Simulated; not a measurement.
# Two runs on LaPb$_{3}$

System: LaPb$_{3}$ (Pm-3m, 4 atoms in the cell).
Method of the first run: DFT PBE, spin-orbit coupling, plane waves, PAW.

Text and figures count atoms from 1; the logs count them from 0 in places.

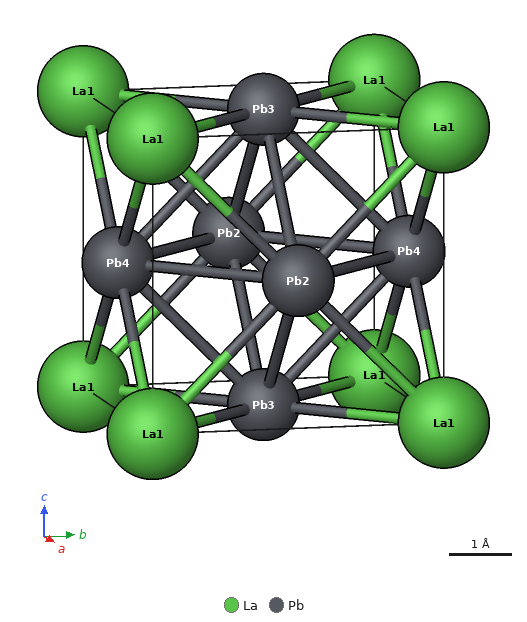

Figure 1. The structure as given in the input (ball-and-stick view of the cell of the calculation, seen slightly off an axis; atoms are numbered from 1 in the order of the input).

## Input file, the first run
```yaml
crystal:
  lattice:
    - [4.9059984847, 0.0, 0.0]
    - [0.0, 4.9059984847, 0.0]
    - [0.0, 0.0, 4.9059984847]
  atoms:
    - { symbol: La, position: [0.0, 0.0, 0.0] }
    - { symbol: Pb, position: [0.0, 0.5, 0.5] }
    - { symbol: Pb, position: [0.5, 0.5, 0.0] }
    - { symbol: Pb, position: [0.5, 0.0, 0.5] }
basis:
  ecutwfc: 420
  ecutrho_ratio: 4
kpoints:
  mp_grid: { grid: [4, 4, 4] }
hamiltonian:
  xc: pbe
scf:
  occupations: { method: gaussian, width: 0.05 }
output:
  forces: true
  stress: true
  eigenvalues: true
  populations: true
  hubbard: { sites: [{ species: La, l: f }] }
  topological_invariants: true
magnetization:
  noncollinear: true
  spin_orbit: true
```

Launched with:
```bash
dft run input.yaml --threads 8 --pin off --max-ram 15360MiB --backend cpu --events-out ev --progress --plain --runs-dir out
```

Hardware: 8 threads of Arm Neoverse V1, 112 GiB of memory available, shared host.

## Output, shortened to warnings, some set-up lines, iterations and results (the first run)
```
Basis set: ecut = 420 eV, 2325 PW (Γ), exchange–correlation on 72×72×72 points (8 copies of the dense FFT grid, shifted against one another)
Symmetry: 48 space group operations + 48 with time reversal
k-points: 10 of 64
Initial density: superposition of atomic densities (chi_scale 0.1, normalization cell, long waves kept (reshape's long-wave potential 0.00 eV rms))
[...]
SCF iter   1: F=—  HF=-42097.042430 eV  |F-HF|=—  |Δ(HF+E_count)|=         —  Δρ=1.53e-1  dr2=6.05e1  dr2_m=0.00e0 (ungated)  ethr=3.10e-3  |M|=0.00e0 ∫|m|=0.00e0 μB  …
SCF iter   2: F=—  HF=-42093.756014 eV  |F-HF|=—  |Δ(HF+E_count)|=    3.29e0  Δρ=4.37e-2  dr2=2.75e0  dr2_m=0.00e0 (ungated)  ethr=3.10e-3  |M|=0.00e0 ∫|m|=0.00e0 μB  …
SCF iter   3: F=—  HF=-42093.174034 eV  |F-HF|=—  |Δ(HF+E_count)|=   5.82e-1  Δρ=3.21e-2  dr2=1.36e0  dr2_m=0.00e0 (ungated)  ethr=3.10e-3  |M|=0.00e0 ∫|m|=0.00e0 μB  …
SCF iter   4: F=—  HF=-42092.584120 eV  |F-HF|=—  |Δ(HF+E_count)|=   5.90e-1  Δρ=5.87e-3  dr2=4.67e-2  dr2_m=0.00e0 (ungated)  ethr=2.57e-3  |M|=0.00e0 ∫|m|=0.00e0 μB  …
SCF iter   5: F=—  HF=-42092.572274 eV  |F-HF|=—  |Δ(HF+E_count)|=   1.18e-2  Δρ=2.37e-3  dr2=9.74e-3  dr2_m=0.00e0 (ungated)  ethr=8.81e-5  |M|=0.00e0 ∫|m|=0.00e0 μB  …
SCF iter   6: F=—  HF=-42092.569511 eV  |F-HF|=—  |Δ(HF+E_count)|=   2.76e-3  Δρ=6.96e-4  dr2=8.16e-4  dr2_m=0.00e0 (ungated)  ethr=1.84e-5  |M|=0.00e0 ∫|m|=0.00e0 μB  …
SCF iter   7: F=—  HF=-42092.569264 eV  |F-HF|=—  |Δ(HF+E_count)|=   2.47e-4  Δρ=1.89e-4  dr2=6.74e-5  dr2_m=0.00e0 (ungated)  ethr=1.54e-6  |M|=0.00e0 ∫|m|=0.00e0 μB  …
SCF iter   8: F=—  HF=-42092.569300 eV  |F-HF|=—  |Δ(HF+E_count)|=   3.67e-5  Δρ=9.20e-5  dr2=1.46e-5  dr2_m=0.00e0 (ungated)  ethr=1.27e-7  |M|=0.00e0 ∫|m|=0.00e0 μB  …
SCF iter   9: F=—  HF=-42092.569296 eV  |F-HF|=—  |Δ(HF+E_count)|=   4.66e-6  Δρ=1.63e-5  dr2=4.28e-7  dr2_m=0.00e0 (ungated)  ethr=2.75e-8  |M|=0.00e0 ∫|m|=0.00e0 μB  …
SCF iter  10: F=-42092.569296 eV  HF=-42092.569296 eV  |F-HF|=4.29e-10  |Δ(HF+E_count)|=   1.42e-7  Δρ=9.94e-7  dr2=1.53e-9  dr2_m=0.00e0 (ungated)  ethr=1.89e-10  |M|=0.00e0 …
SCF 1 converged in 10 iterations: F = -42092.569296 eV  dr2 = 1.53e-9
SCF converged after 10 iterations
Magnetization: |M| = 0.0000 μB,  M = (+0.0000, +0.0000, +0.0000) μB
Absolute magnetization: 0.0000 μB (∫|m|)
  site 0: m = (+0.0000, +0.0000, +0.0000) μB, |m| = 0.0000 μB  (R = 1.43 Å)
  site 1: m = (+0.0000, +0.0000, +0.0000) μB, |m| = 0.0000 μB  (R = 1.43 Å)
  site 2: m = (+0.0000, +0.0000, +0.0000) μB, |m| = 0.0000 μB  (R = 1.43 Å)
  site 3: m = (+0.0000, +0.0000, +0.0000) μB, |m| = 0.0000 μB  (R = 1.43 Å)
Free energy (F): -42092.569296 eV
Harris-Foulkes:  -42092.569296 eV  (|F-HF|=4.29e-10)
Internal energy: -42092.564342 eV  (E = F + TS)
E sigma→0 (E₀):  -42092.566819 eV
Entropy (-TS):   -0.004954 eV (-1.238 meV/atom)
Fermi energy:    12.064509 eV
--- Per-component energies (eV) ---
  E_band       = -91.693067
  E_kinetic    = 1067.474601
  E_local      = -3309.816529  (includes V_loc(G=0)·N_el)
  E_nonlocal   = 1147.944588
  E_hartree    = 1315.569684
  E_xc         = -801.945834
  E_vxc        = -546.290646  (∫ρ·V_xc dr)
  E_paw        = -36764.339812  (= ΣΔE_a)
  E_vpaw       = -1082.144511  (= ΣTr[D̂ρ^β])
  E_aug_tail   = 0.000141  (compensation charges beyond the density's cutoff)
  E_ewald      = -4747.451181
  E_smearing   = -0.004954  (= −TS)
  E_closure    = 0.000000  (closes the sum)
  Σ components = -42092.569296   (vs F -42092.569296, Δ=0.00e0)
--- Forces (eV/Å), atoms counted from 1 ---
  atom   1  La    -0.00000000     0.00000000     0.00000000
  atom   2  Pb     0.00000000     0.00000000    -0.00000000
  atom   3  Pb     0.00000000    -0.00000000     0.00000000
  atom   4  Pb     0.00000000    -0.00000000    -0.00000000
  max |Σ_I F_I| component: 1.43e-28 eV/Å
--- Stress (GPa, compression-positive) ---
        2.378002       0.000000       0.000000
       -0.000000       2.378002       0.000000
        0.000000      -0.000000       2.378002
  P = ⅓ Tr σ = 2.3780 GPa (23.780 kbar)
--- Löwdin populations: 4 sites ---
  site symbol       q [e]
     0     La     10.8199
     1     Pb     14.0189
     2     Pb     14.0189
     3     Pb     14.0189
  spilling = 0.002327 (of n_electrons = 53.000000)
--- Occupation matrices: 1 shell (Löwdin-built; ε = 2.00e-2, provisional) ---
  La0 f_4F: site group Oh (m-3m)
  La0 f_4F spinor Tr n = 0.2265  λ = 0.009 0.009 0.009 0.009 0.009 0.009 0.012 0.012 0.022 0.022 0.027 0.027 0.027 0.027  [14× z3 0.14 (T1u 0.43) G3/2u(0.57)]
  Tr n, λ and their labels are of the run-group-symmetrised matrices; stabiliser: 96 of 96 elements of G0×{1,Θ} (closed), max defect 1.0e-16 at τ = 4.2e-3
--- Topological invariants of the lowest 53 bands, as many as the electrons (of this functional, at the state reached) ---
  no Z2 indices: the filled and the empty bands touch
[...]
```

For the second run the input was changed thus:
```diff
-    - [4.9059984847, 0.0, 0.0]
-    - [0.0, 4.9059984847, 0.0]
-    - [0.0, 0.0, 4.9059984847]
+    - [4.8396930798, 0.0, 0.0]
+    - [0.0, 4.8396930798, 0.0]
+    - [0.0, 0.0, 4.8396930798]
```

Predict how the results change.

With the same functional and potentials, the second run lies 26.4 meV per atom higher. The pressure goes from 2.38 to 4.87 GPa. The volume per atom goes from 29.52 to 28.34 Å³. The cell is scaled evenly with the atoms at fixed fractional positions, so −ΔP/Δ ln V estimates the bulk modulus midway between the two volumes: about 61 GPa. The number of SCF iterations is the same. The plane waves at Γ go from 2325 to 2205.

## Output, shortened to warnings, some set-up lines, iterations and results (the second run)
```
Basis set: ecut = 420 eV, 2205 PW (Γ), exchange–correlation on 72×72×72 points (8 copies of the dense FFT grid, shifted against one another)
Symmetry: 48 space group operations + 48 with time reversal
k-points: 10 of 64
Initial density: superposition of atomic densities (chi_scale 0.1, normalization cell, long waves kept (reshape's long-wave potential 0.00 eV rms))
[...]
SCF iter   1: F=—  HF=-42096.877887 eV  |F-HF|=—  |Δ(HF+E_count)|=         —  Δρ=1.41e-1  dr2=5.19e1  dr2_m=0.00e0 (ungated)  ethr=3.10e-3  |M|=0.00e0 ∫|m|=0.00e0 μB  …
SCF iter   2: F=—  HF=-42093.550375 eV  |F-HF|=—  |Δ(HF+E_count)|=    3.33e0  Δρ=4.13e-2  dr2=2.72e0  dr2_m=0.00e0 (ungated)  ethr=3.10e-3  |M|=0.00e0 ∫|m|=0.00e0 μB  …
SCF iter   3: F=—  HF=-42092.991580 eV  |F-HF|=—  |Δ(HF+E_count)|=   5.59e-1  Δρ=2.97e-2  dr2=1.29e0  dr2_m=0.00e0 (ungated)  ethr=3.10e-3  |M|=0.00e0 ∫|m|=0.00e0 μB  …
SCF iter   4: F=—  HF=-42092.472810 eV  |F-HF|=—  |Δ(HF+E_count)|=   5.19e-1  Δρ=5.20e-3  dr2=2.88e-2  dr2_m=0.00e0 (ungated)  ethr=2.44e-3  |M|=0.00e0 ∫|m|=0.00e0 μB  …
SCF iter   5: F=—  HF=-42092.465061 eV  |F-HF|=—  |Δ(HF+E_count)|=   7.75e-3  Δρ=1.55e-3  dr2=4.46e-3  dr2_m=0.00e0 (ungated)  ethr=5.43e-5  |M|=0.00e0 ∫|m|=0.00e0 μB  …
SCF iter   6: F=—  HF=-42092.463978 eV  |F-HF|=—  |Δ(HF+E_count)|=   1.08e-3  Δρ=6.56e-4  dr2=7.46e-4  dr2_m=0.00e0 (ungated)  ethr=8.41e-6  |M|=0.00e0 ∫|m|=0.00e0 μB  …
SCF iter   7: F=—  HF=-42092.463772 eV  |F-HF|=—  |Δ(HF+E_count)|=   2.07e-4  Δρ=2.34e-4  dr2=8.90e-5  dr2_m=0.00e0 (ungated)  ethr=1.41e-6  |M|=0.00e0 ∫|m|=0.00e0 μB  …
SCF iter   8: F=—  HF=-42092.463802 eV  |F-HF|=—  |Δ(HF+E_count)|=   3.06e-5  Δρ=1.06e-4  dr2=1.89e-5  dr2_m=0.00e0 (ungated)  ethr=1.68e-7  |M|=0.00e0 ∫|m|=0.00e0 μB  …
SCF iter   9: F=—  HF=-42092.463797 eV  |F-HF|=—  |Δ(HF+E_count)|=   5.64e-6  Δρ=3.07e-5  dr2=1.57e-6  dr2_m=0.00e0 (ungated)  ethr=3.56e-8  |M|=0.00e0 ∫|m|=0.00e0 μB  …
SCF iter  10: F=-42092.463796 eV  HF=-42092.463796 eV  |F-HF|=1.75e-10  |Δ(HF+E_count)|=   5.18e-7  Δρ=7.54e-7  dr2=7.22e-10  dr2_m=0.00e0 (ungated)  ethr=1.89e-10  …
SCF 1 converged in 10 iterations: F = -42092.463796 eV  dr2 = 7.22e-10
SCF converged after 10 iterations
Magnetization: |M| = 0.0000 μB,  M = (+0.0000, +0.0000, +0.0000) μB
Absolute magnetization: 0.0000 μB (∫|m|)
  site 0: m = (+0.0000, +0.0000, +0.0000) μB, |m| = 0.0000 μB  (R = 1.41 Å)
  site 1: m = (+0.0000, +0.0000, +0.0000) μB, |m| = 0.0000 μB  (R = 1.41 Å)
  site 2: m = (+0.0000, +0.0000, +0.0000) μB, |m| = 0.0000 μB  (R = 1.41 Å)
  site 3: m = (+0.0000, +0.0000, +0.0000) μB, |m| = 0.0000 μB  (R = 1.41 Å)
Free energy (F): -42092.463796 eV
Harris-Foulkes:  -42092.463796 eV  (|F-HF|=1.75e-10)
Internal energy: -42092.459217 eV  (E = F + TS)
E sigma→0 (E₀):  -42092.461507 eV
Entropy (-TS):   -0.004579 eV (-1.145 meV/atom)
Fermi energy:    12.724280 eV
--- Per-component energies (eV) ---
  E_band       = -59.845902
  E_kinetic    = 1070.565706
  E_local      = -3213.662593  (includes V_loc(G=0)·N_el)
  E_nonlocal   = 1148.126545
  E_hartree    = 1282.980538
  E_xc         = -803.167441
  E_vxc        = -547.980250  (∫ρ·V_xc dr)
  E_paw        = -36764.809266  (= ΣΔE_a)
  E_vpaw       = -1082.856754  (= ΣTr[D̂ρ^β])
  E_aug_tail   = 0.000135  (compensation charges beyond the density's cutoff)
  E_ewald      = -4812.492842
  E_smearing   = -0.004579  (= −TS)
  E_closure    = -0.000000  (closes the sum)
  Σ components = -42092.463796   (vs F -42092.463796, Δ=0.00e0)
--- Forces (eV/Å), atoms counted from 1 ---
  atom   1  La    -0.00000000     0.00000000    -0.00000000
  atom   2  Pb     0.00000000    -0.00000000    -0.00000000
  atom   3  Pb    -0.00000000    -0.00000000     0.00000000
  atom   4  Pb     0.00000000    -0.00000000    -0.00000000
  max |Σ_I F_I| component: 1.20e-28 eV/Å
--- Stress (GPa, compression-positive) ---
        4.874819       0.000000       0.000000
        0.000000       4.874819       0.000000
       -0.000000       0.000000       4.874819
  P = ⅓ Tr σ = 4.8748 GPa (48.748 kbar)
--- Löwdin populations: 4 sites ---
  site symbol       q [e]
     0     La     10.8870
     1     Pb     13.9942
     2     Pb     13.9942
     3     Pb     13.9942
  spilling = 0.002463 (of n_electrons = 53.000000)
--- Occupation matrices: 1 shell (Löwdin-built; ε = 2.00e-2, provisional) ---
  La0 f_4F: site group Oh (m-3m)
  La0 f_4F spinor Tr n = 0.2383  λ = 0.009 0.009 0.009 0.009 0.009 0.009 0.013 0.013 0.023 0.023 0.028 0.028 0.028 0.028  [14× z3 0.14 (T1u 0.43) G3/2u(0.57)]
  Tr n, λ and their labels are of the run-group-symmetrised matrices; stabiliser: 96 of 96 elements of G0×{1,Θ} (closed), max defect 1.9e-16 at τ = 4.2e-3
--- Topological invariants of the lowest 53 bands, as many as the electrons (of this functional, at the state reached) ---
  no Z2 indices: the filled and the empty bands touch
[...]
```

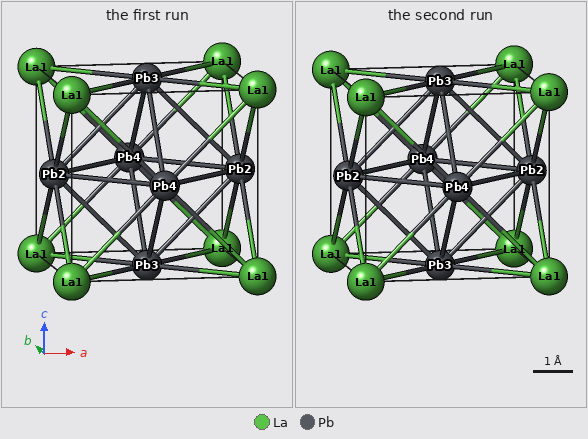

Figure 2. The two input geometries at one scale (ball-and-stick view of the cell of the calculation, seen slightly off an axis). No atom moves by more than 0.005 Å relative to the cell. Cell: a = b = c 4.906 → 4.840 Å (−1.4 %). Volume −4.0 %. Among the contacts that change: La1–Pb2 3.469 → 3.422 Å, Pb2–Pb3 3.469 → 3.422 Å.

## The two runs side by side

| quantity | the first run | the second run |
| --- | --- | --- |
| outcome | converged | converged |
| free energy per atom (eV) | −10523.1423 | −10523.1159 |
| energy per atom, smearing taken to zero (eV) | −10523.1417 | −10523.1154 |
| gap on the mesh (eV) | 0.00 | 0.00 |
| net moment of the cell (μB) | 0.00 | 0.00 |
| absolute moment of the cell (μB) | 0.00 | 0.00 |
| pressure (GPa) | 2.38 | 4.87 |
| volume per atom (Å³) | 29.52 | 28.34 |
| largest force (eV/Å) | 0.000 | 0.000 |
| SCF iterations | 10 | 10 |
| irreducible k-points | 10 | 10 |
| plane waves at Γ | 2325 | 2205 |
| wall time (shared host) | 6.9 s | 6.8 s |
